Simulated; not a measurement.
# How the atoms sit in LaAs

LaAs, cubic, space group Pm3̄m (No. 221); a = 3.686 Å. This is the relaxed structure, by PBEsol.

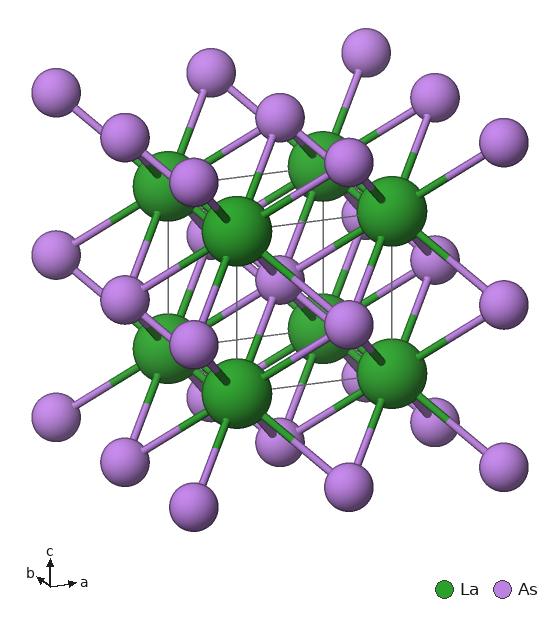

Atoms beyond the cell are drawn where they complete the neighbours of those inside.

## Read from the plot

1. How many As atoms surround each La, and how are they arranged?
2. And seen from As: to which atoms is it bound?
3. Which formula do these two numbers give?

## Answers

1. Eight As, at the corners of a regular cube, 3.19 Å away.
2. To eight La.
3. Each La has 8 bonds to As and each As has 8 to La, so there is 8/8 = 1 As for each La: LaAs.

This arrangement was built for the calculation; it isn't taken from a measured crystal.

Cost of the run (cell relaxation, PBEsol, LaAs, 2 atoms, k-mesh 12×12×12, cutoff 420 eV): 5.5 s of wall time on 4 threads of Arm Neoverse V2, shared host.
